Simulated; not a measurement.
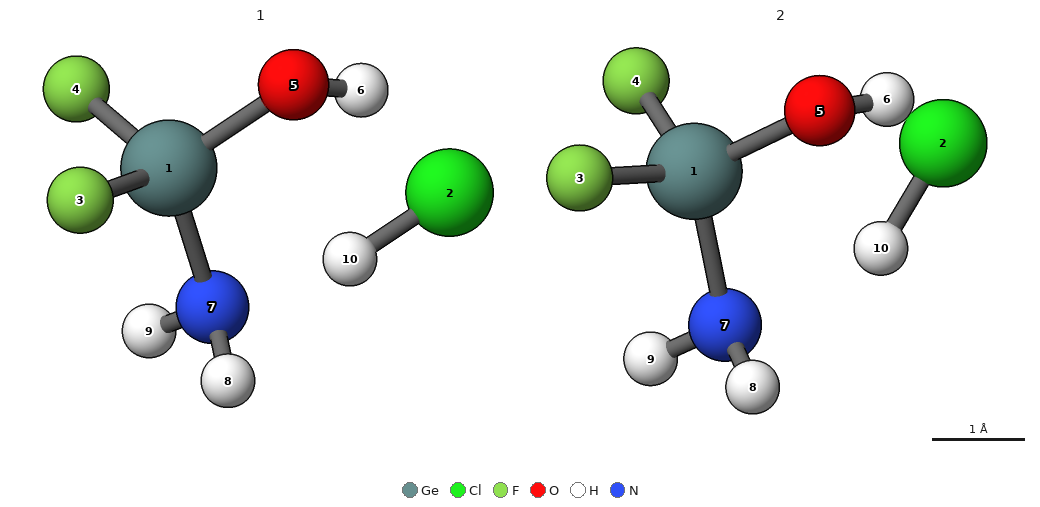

Two geometries of GeNH$_{4}$OClF$_{2}$, drawn at one scale. One is the start of a relaxation, the other its converged end. The picture is a ball-and-stick view, seen at a tilt.

All numbers below come from RKS PBE0/def2-SVP. Set-up: no spin polarisation; force threshold 0.03 eV/Å; at most 50 steps.

Which of the two is the end point?

Structure 1 is the relaxed one. The run was meant to prepare an end point of a later path (reaction) calculation, from a guessed geometry; whether the relaxed structure still is that end point isn't judged here. After 10 accepted moves (11 points after the start) the energy has fallen by 18.2 kJ/mol. The largest force component goes from 0.88 to 0.015 eV/Å. The line search rejected the trial step at point 10 of the run, counted from 0. The atom that moves furthest after the best rigid fit is Cl2 (0.64 Å). Largest moves by element: Cl 0.64 Å, F 0.49 Å, H 0.49 Å, O 0.37 Å, N 0.24 Å, Ge 0.08 Å. Some distances before and after: Ge1–Cl2 3.428 → 3.630 Å, Ge1–N7 1.872 → 1.834 Å, Cl2–H10 1.339 → 1.345 Å, Ge1–F3 1.720 → 1.716 Å. Among other motions, groups turn about Ge1–N7 by about 25°, Ge1–O5 by about 25°. The run took 36 s on 4 threads of Arm Neoverse V1, on a shared host, peak memory 0.35 GiB.

Limits of the set-up: the start holds two separate molecules, 2.2 Å apart at their closest, whose relative position is a soft coordinate and is computed without a dispersion correction.
